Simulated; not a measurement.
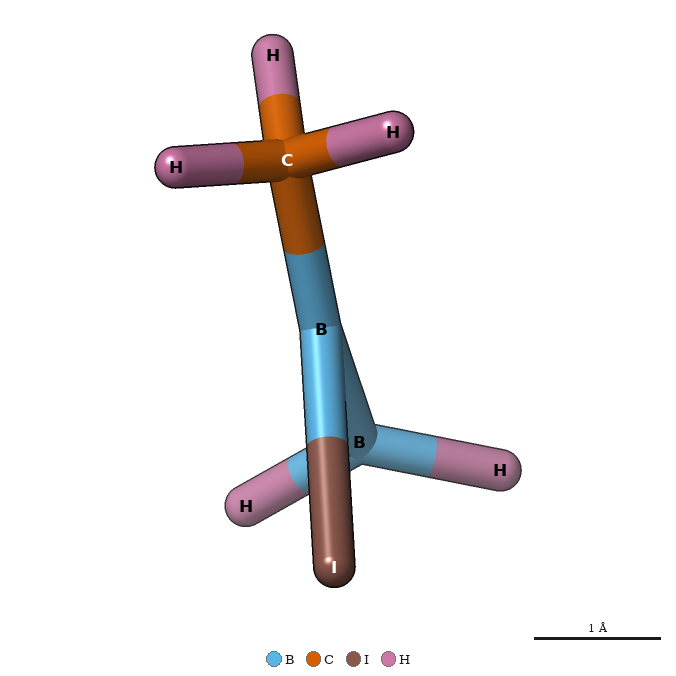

The structure as it stands in the input.

Input:

```yaml
crystal:
  periodic: [false, false, false]
  atoms:
    - {symbol: B, position_ang: [-0.479316, 1.414752, -0.709335]}
    - {symbol: B, position_ang: [0.003193, -0.012626, -0.118895]}
    - {symbol: C, position_ang: [0.313037, -0.987996, 1.030591]}
    - {symbol: I, position_ang: [0.325649, -0.612093, -2.230336]}
    - {symbol: H, position_ang: [-1.625438, 1.598014, -1.005207]}
    - {symbol: H, position_ang: [0.309482, 2.293943, -0.907863]}
    - {symbol: H, position_ang: [0.025163, -0.593109, 2.006682]}
    - {symbol: H, position_ang: [-0.173658, -1.955115, 0.873841]}
    - {symbol: H, position_ang: [1.390391, -1.192070, 1.043523]}
basis:
  gaussian: {orbitals: def2-SVP}
hamiltonian: {xc: {name: revPBE}, dispersion: d4}
md: {timestep: 0.5 fs, n_steps: 50, ensemble: nve, temperature: 1500, initial_velocities: maxwell_boltzmann, seed: 861}
```

It was started with:

```sh
dft run in.yaml --threads 2 --pin off --events-out ev --progress --plain --max-ram 4352MiB
```

Output (its end):

```
mean field -10569.81373027 eV, -388.4334901105 hartree, gradient 1.9e-5 eV, S^2 0.000000; 1 other end points of the search recorded, 0 dependent functions left out
the calculation of the forces begins
reference -10569.81377451 eV, -388.4334917362 hartree; 23, 23 occupied and 70, 70 virtual orbitals, 1072 factors
md step    50: t =    25.00 fs  T =   858.2 K  F+E_penalty+E_count = -10570.32000803 eV  E_kin = 0.776496 eV  conserved = -10569.54351155 eV  (29 SCF iters, 5 dispersion substeps)
Total energy: -10570.32005226 eV, -388.4520971005 hartree
Atom 0 at    -0.421839     1.263851    -0.712092 Å, force     0.764850     0.486380    -0.279108 eV/Å
Atom 1 at     0.015614    -0.004936     0.167808 Å, force    -0.212848    -0.770789     0.311022 eV/Å
Atom 2 at     0.269602    -0.951950     1.403595 Å, force    -2.085967    -0.476906    -2.637455 eV/Å
Atom 3 at     0.325044    -0.602209    -2.299039 Å, force    -0.044481     0.200386     1.123581 eV/Å
Atom 4 at    -1.539465     1.455416    -1.023389 Å, force    -1.246389    -0.200485    -0.097888 eV/Å
Atom 5 at     0.181019     2.296135    -0.960782 Å, force     0.471517    -0.216881     0.121620 eV/Å
Atom 6 at     0.035274    -0.579428     2.351602 Å, force    -0.629626     1.420384     2.000296 eV/Å
Atom 7 at    -0.180250    -1.968492     1.400163 Å, force    -0.337675     0.102514    -0.545491 eV/Å
Atom 8 at     1.273461    -1.190017     1.403221 Å, force     3.320619    -0.544604     0.003422 eV/Å
Dipole moment:     0.090012    -0.299294     0.535313 e Å
```

The run converged.

Timing: the run behind this (9 atoms in its input) took 41 s (wall time) on 2 threads of Intel Xeon 6975P-C. The host was shared, and the program was a development build.
